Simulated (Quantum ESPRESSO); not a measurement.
# Magnetic state of NiAgO2 from several starts

Does NiAgO2 prefer parallel or opposed moments?

Method: LDA with U = 6 eV on Ni d (ortho-atomic projectors); plane waves with GBRV 1.5 LDA potentials, no spin-orbit coupling, in Quantum ESPRESSO 7.5.

### Step 1. Set-up

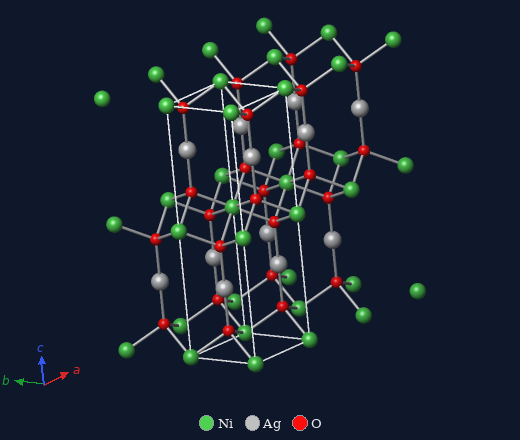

The cell as given, from a free direction (nickel green, silver light grey, oxygen red). 3×2×1 cells are drawn. Bonds to atoms that aren't drawn are left out. Some periodic images of atoms are drawn too.

Coordinates:

```cif
data_structure
_symmetry_space_group_name_H-M 'P6_3/mmc'
_symmetry_Int_Tables_number 194
_cell_length_a 2.9992
_cell_length_b 2.9992
_cell_length_c 12.3151
_cell_angle_alpha 90.000
_cell_angle_beta 90.000
_cell_angle_gamma 120.000
_cell_volume 95.93
loop_
_atom_site_label
_atom_site_type_symbol
_atom_site_symmetry_multiplicity
_atom_site_Wyckoff_symbol
_atom_site_fract_x
_atom_site_fract_y
_atom_site_fract_z
_atom_site_occupancy
Ni1 Ni 2 a 0.00000 0.00000 0.50000 1
Ag1 Ag 2 c 0.66667 0.33333 0.75000 1
O1 O 4 f 0.33333 0.66667 0.41806 1
```

The cell comes from Materials Project 2023-11-01, a database of computed structures, and need not be the stable phase.

### Step 2. Start 1: ferro ++

The signs are those of the starting moments on the seeded atoms, the atoms that are given a moment.

Input file pw.in:

```
&CONTROL
  calculation = 'scf'
  prefix = 'pwscf'
  outdir = './tmp'
  pseudo_dir = './pseudo'
  disk_io = 'nowf'
/
&SYSTEM
  ibrav = 0
  celldm(1) = 8
  nat = 8
  ntyp = 3
  ecutwfc = 40
  ecutrho = 280
  nbnd = 64
  occupations = 'smearing'
  smearing = 'fd'
  degauss = 0.00367493
  nspin = 2
  starting_magnetization(1) = 0.1111
  starting_magnetization(2) = 0
  starting_magnetization(3) = 0
/
&ELECTRONS
  conv_thr = 1.6d-08
  electron_maxstep = 150
  mixing_beta = 0.3
/
ATOMIC_SPECIES
Ni     58.6934 ni_lda_v1.4.uspp.F.UPF
Ag    107.8682 ag_lda_v1.4.uspp.F.UPF
O      15.9990 o_lda_v1.2.uspp.F.UPF
CELL_PARAMETERS alat
   0.7084495780681    0.0000000000000    0.0000000000000
  -0.3542247890223    0.6135353318995    0.0000000000000
   0.0000000000000    0.0000000000000    2.9090271524980
ATOMIC_POSITIONS crystal
Ni      0.0000000000    0.0000000000    0.5000000000
Ni      0.0000000000    0.0000000000    0.0000000000
Ag      0.6666666700    0.3333333300    0.7500000000
Ag      0.3333333300    0.6666666700    0.2500000000
O       0.3333333300    0.6666666700    0.4180620000
O       0.6666666700    0.3333333300    0.9180620000
O       0.6666666700    0.3333333300    0.5819380000
O       0.3333333300    0.6666666700    0.0819380000
K_POINTS automatic
8 8 2 0 0 0
HUBBARD {ortho-atomic}
U Ni-3d 6.0000
```

On the command line:

```console
OMP_NUM_THREADS=1 mpirun -n 4 pw.x -nk 4 -in pw.in > pw.out
```

What it wrote:

```text
Program PWSCF v.7.5 starts

     Message from routine setup:
     using ibrav=0 with symmetry is DISCOURAGED, use correct ibrav instead

     K-points division:     npool     =       4
     Subspace diagonalization in iterative solution of the eigenvalue problem:

     G-vector sticks info
     --------------------
     sticks:   dense  smooth     PW     G-vecs:    dense   smooth      PW
     Sum         613     361    109                51111    22245    3797

     Using Slab Decomposition

     bravais-lattice index     =            0
     lattice parameter (alat)  =       8.0000  a.u.
     unit-cell volume          =     647.3904 (a.u.)^3
     number of atoms/cell      =            8
     number of atomic types    =            3
     number of electrons       =        98.00
     number of Kohn-Sham states=           64
     kinetic-energy cutoff     =      40.0000  Ry
     charge density cutoff     =     280.0000  Ry
     scf convergence threshold =      1.6E-08
     mixing beta               =       0.3000
     number of iterations used =            8  plain     mixing
     Exchange-correlation= SLA  PZ   NOGX NOGC
                           (   1   1   0   0   0   0   0)
     Hubbard projectors: ortho-atomic
     Hubbard parameters of DFT+U (Dudarev formulation) in eV:
     U(Ni-3d) =  6.0000

     Internal variables: lda_plus_u =T, lda_plus_u_kind = 0

     Internal variables: orbital_resolved =F, hub_pot_fix =F, apply_U = F

     celldm(1)=   8.000000  celldm(2)=   0.000000  celldm(3)=   0.000000
     celldm(4)=   0.000000  celldm(5)=   0.000000  celldm(6)=   0.000000

     crystal axes: (cart. coord. in units of alat)
               a(1) = (   0.708450   0.000000   0.000000 )
               a(2) = (  -0.354225   0.613535   0.000000 )
               a(3) = (   0.000000   0.000000   2.909027 )

     reciprocal axes: (cart. coord. in units 2 pi/alat)
               b(1) = (  1.411533  0.814949 -0.000000 )
               b(2) = (  0.000000  1.629898  0.000000 )
               b(3) = (  0.000000 -0.000000  0.343758 )

     PseudoPot. # 1 for Ni read from file:
     ni_lda_v1.4.uspp.F.UPF
     Pseudo is Ultrasoft + core correction, Zval = 18.0
     Generated by new atomic code, or converted to UPF format
     Using radial grid of  865 points,  6 beta functions with:
                l(1) =   0
                l(2) =   0
                l(3) =   1
                l(4) =   1
                l(5) =   2
                l(6) =   2
     Q(r) pseudized with 10 coefficients,  rinner =    0.980   0.980   0.980
                                                       0.980   0.980

     PseudoPot. # 2 for Ag read from file:
     ag_lda_v1.4.uspp.F.UPF
     Pseudo is Ultrasoft + core correction, Zval = 19.0
     Generated by new atomic code, or converted to UPF format
     Using radial grid of  887 points,  6 beta functions with:
                l(1) =   0
                l(2) =   0
                l(3) =   1
                l(4) =   1
                l(5) =   2
                l(6) =   2
     Q(r) pseudized with  6 coefficients,  rinner =    1.300   1.300   1.300
                                                       1.300   1.300

     PseudoPot. # 3 for O  read from file:
     o_lda_v1.2.uspp.F.UPF
     Pseudo is Ultrasoft + core correction, Zval =  6.0
     Generated by new atomic code, or converted to UPF format
     Using radial grid of  737 points,  5 beta functions with:
                l(1) =   0
                l(2) =   0
                l(3) =   1
                l(4) =   1
                l(5) =   2
     Q(r) pseudized with  8 coefficients,  rinner =    0.900   0.900   0.900
                                                       0.900   0.900

     atomic species   valence    mass     pseudopotential
     Ni               18.00    58.69340     Ni( 1.00)
     Ag               19.00   107.86820     Ag( 1.00)
     O                 6.00    15.99900     O ( 1.00)

     Starting magnetic structure
     atomic species   magnetization
     Ni              0.111
     Ag              0.000
     O               0.000

     24 Sym. Ops., with inversion, found (12 have fractional translation)

   Cartesian axes

     site n.     atom                  positions (alat units)
         1        Ni     tau(   1) = (   0.0000000   0.0000000   1.4545136  )
         2        Ni     tau(   2) = (   0.0000000   0.0000000   0.0000000  )
         3        Ag     tau(   3) = (   0.3542248   0.2045118   2.1817704  )
         4        Ag     tau(   4) = (  -0.0000000   0.4090236   0.7272568  )
         5        O      tau(   5) = (  -0.0000000   0.4090236   1.2161537  )
         6        O      tau(   6) = (   0.3542248   0.2045118   2.6706673  )
         7        O      tau(   7) = (   0.3542248   0.2045118   1.6928734  )
         8        O      tau(   8) = (  -0.0000000   0.4090236   0.2383599  )

     number of k points=    20  Fermi-Dirac smearing, width (Ry)=  0.0037
                       cart. coord. in units 2pi/alat
        k(    1) = (   0.0000000   0.0000000   0.0000000), wk =   0.0078125
        k(    2) = (   0.0000000   0.0000000  -0.1718788), wk =   0.0078125
        k(    3) = (   0.0000000   0.2037372   0.0000000), wk =   0.0468750
        k(    4) = (   0.0000000   0.2037372  -0.1718788), wk =   0.0468750
        k(    5) = (   0.0000000   0.4074745   0.0000000), wk =   0.0468750
        [... 15 further k-points ...]

     Dense  grid:    51111 G-vectors     FFT dimensions: (  32,  32, 128)

     Smooth grid:    22245 G-vectors     FFT dimensions: (  24,  24,  96)

     Check: negative core charge=   -0.000008
     Generating pointlists ...
     new r_m :   0.1953 (alat units)  1.5622 (a.u.) for type    1
     new r_m :   0.2017 (alat units)  1.6134 (a.u.) for type    2
     new r_m :   0.1953 (alat units)  1.5622 (a.u.) for type    3

     Initial potential from superposition of free atoms

     starting charge      92.9999, renormalised to      98.0000

     STARTING HUBBARD OCCUPATIONS:

     =================== HUBBARD OCCUPATIONS ===================
     ------------------------ ATOM    1 ------------------------
     Tr[ns(  1)] (up, down, total) =   5.00000  3.00000  8.00000
     Atomic magnetic moment for atom   1 =   2.00000
     [... lines left out ...]
     ------------------------ ATOM    2 ------------------------
     Tr[ns(  2)] (up, down, total) =   5.00000  3.00000  8.00000
     Atomic magnetic moment for atom   2 =   2.00000
     [... lines left out ...]
     Number of occupied Hubbard levels =   16.0000

     Atomic wfc used for Hubbard projectors are orthogonalized

     Starting wfcs are   68 randomized atomic wfcs

     Self-consistent Calculation

     iteration #  1     ecut=    40.00 Ry     beta= 0.30
     Davidson diagonalization with overlap
     ethr =  1.00E-02,  avg # of iterations =  4.2

     =================== HUBBARD OCCUPATIONS ===================
     ------------------------ ATOM    1 ------------------------
     Tr[ns(  1)] (up, down, total) =   4.76224  4.52190  9.28413
     Atomic magnetic moment for atom   1 =   0.24034
     [... lines left out ...]
     ------------------------ ATOM    2 ------------------------
     Tr[ns(  2)] (up, down, total) =   4.76224  4.52190  9.28413
     Atomic magnetic moment for atom   2 =   0.24034
     [... lines left out ...]
     Number of occupied Hubbard levels =   18.5683

     total energy              =   -1368.04273481 Ry
     estimated scf accuracy    <     101.72568630 Ry

     total magnetization       =     0.30 Bohr mag/cell
     absolute magnetization    =     1.21 Bohr mag/cell

     iteration #  2     ecut=    40.00 Ry     beta= 0.30
     Davidson diagonalization with overlap
     ethr =  1.00E-02,  avg # of iterations =  4.5

     total energy              =   -1384.15514100 Ry
     estimated scf accuracy    <     249.34135642 Ry

     total magnetization       =     0.12 Bohr mag/cell
     absolute magnetization    =     0.22 Bohr mag/cell

     iteration #  3     ecut=    40.00 Ry     beta= 0.30
     Davidson diagonalization with overlap
     ethr =  1.00E-02,  avg # of iterations =  4.0

     total energy              =   -1404.67315303 Ry
     estimated scf accuracy    <      16.59384648 Ry

     total magnetization       =     0.17 Bohr mag/cell
     absolute magnetization    =     0.32 Bohr mag/cell

     [... further iterations left out ...]

     iteration # 16     ecut=    40.00 Ry     beta= 0.30
     Davidson diagonalization with overlap
     ethr =  1.67E-09,  avg # of iterations =  1.9

     total energy              =   -1406.34158137 Ry
     estimated scf accuracy    <       0.00000026 Ry

     total magnetization       =     2.00 Bohr mag/cell
     absolute magnetization    =     3.64 Bohr mag/cell

     iteration # 17     ecut=    40.00 Ry     beta= 0.30
     Davidson diagonalization with overlap
     ethr =  2.64E-10,  avg # of iterations =  1.9

     total energy              =   -1406.34158163 Ry
     estimated scf accuracy    <       0.00000023 Ry

     total magnetization       =     2.00 Bohr mag/cell
     absolute magnetization    =     3.64 Bohr mag/cell

     iteration # 18     ecut=    40.00 Ry     beta= 0.30
     Davidson diagonalization with overlap
     ethr =  2.32E-10,  avg # of iterations =  1.5

     total energy              =   -1406.34158179 Ry
     estimated scf accuracy    <       0.00000008 Ry

     total magnetization       =     2.00 Bohr mag/cell
     absolute magnetization    =     3.64 Bohr mag/cell

     iteration # 19     ecut=    40.00 Ry     beta= 0.30
     Davidson diagonalization with overlap
     ethr =  8.55E-11,  avg # of iterations =  1.4

     Magnetic moment per site  (integrated on atomic sphere of radius R)
     atom   1 (R=0.195)  charge= 15.4202  magn=  1.3421
     atom   2 (R=0.195)  charge= 15.4202  magn=  1.3421
     atom   3 (R=0.202)  charge= 15.3136  magn= -0.1002
     atom   4 (R=0.202)  charge= 15.3136  magn= -0.1002
     atom   5 (R=0.195)  charge=  5.3909  magn= -0.1344
     atom   6 (R=0.195)  charge=  5.3909  magn= -0.1344
     atom   7 (R=0.195)  charge=  5.3909  magn= -0.1344
     atom   8 (R=0.195)  charge=  5.3909  magn= -0.1344

     End of self-consistent calculation

     =================== HUBBARD OCCUPATIONS ===================
     ------------------------ ATOM    1 ------------------------
     Tr[ns(  1)] (up, down, total) =   4.78720  3.41997  8.20718
     Atomic magnetic moment for atom   1 =   1.36723
     [... lines left out ...]
     ------------------------ ATOM    2 ------------------------
     Tr[ns(  2)] (up, down, total) =   4.78720  3.41997  8.20718
     Atomic magnetic moment for atom   2 =   1.36723
     [... lines left out ...]
     Number of occupied Hubbard levels =   16.4144

     [... lines left out ...]
     the Fermi energy is    10.8148 ev

!    total energy              =   -1406.34158186 Ry
     estimated scf accuracy    <          4.1E-09 Ry
     smearing contrib. (-TS)   =      -0.00208765 Ry
     internal energy E=F+TS    =   -1406.33949421 Ry

     The total energy is F=E-TS. E is the sum of the following terms:
     one-electron contribution =    -834.92053938 Ry
     hartree contribution      =     463.11581510 Ry
     xc contribution           =    -155.42315993 Ry
     ewald contribution        =    -879.36213339 Ry
     Hubbard energy            =       0.25052339 Ry

     total magnetization       =     2.00 Bohr mag/cell
     absolute magnetization    =     3.64 Bohr mag/cell

     convergence has been achieved in  19 iterations

=------------------------------------------------------------------------------=
   JOB DONE.
=------------------------------------------------------------------------------=
```

The job ended after 74 s (4 MPI ranks of Arm Neoverse V1, shared host; peak memory 0.62 GiB).

Spin moment in the atom's sphere by atom:

| atom | spin moment in the atom's sphere (μB) |
| --- | --- |
| Ni1 | 1.34 |
| Ni2 | 1.34 |
| Ag3 | -0.10 |
| Ag4 | -0.10 |
| O5 | -0.13 |
| O6 | -0.13 |
| O7 | -0.13 |
| O8 | -0.13 |

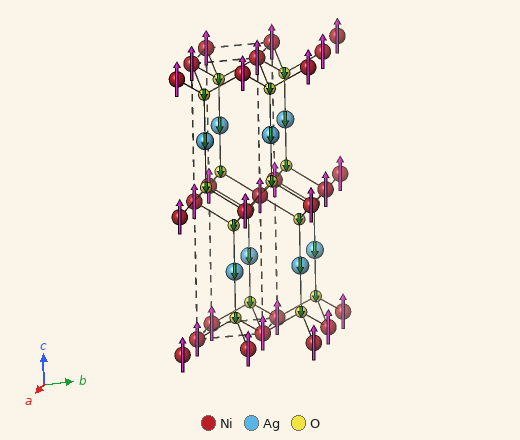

Spin moment in the atom's sphere as arrows, the longest 1.34 μB. Up and down stand for the sign. Arrows give size and sign along the axis of quantisation, drawn up and down the page. Each arrow also spans its atom, so small moments look longer than they are. The two directions have two colours. Bonds to atoms that aren't drawn are left out. 2×2×1 cells are drawn. Some periodic images of atoms are drawn too.

Read from the output:

```
smearing term TS       : 0.02840 eV
magnetization          : 2 μB
absolute magnetization : 3.637 μB
final state            : ferromagnetic
```

(Continued in part 2 of 3.)

[Logs and program files are shortened in this print: banners, set-up blocks, solver, clock and traceback lines can be left out without a mark of their own.]

[Logs are printed without paths, hosts, clocks, repeated set-up lines and the standing remarks that a program may print on its own settings, such as how far it seeks lower states.]

[Hosts, paths, dates, database ids (printed as entryN), source tags and the programs' standing remarks are cut or masked in the printed files.]

[Where a cell is said to come from a database of computed structures, the database is the Materials Project.]
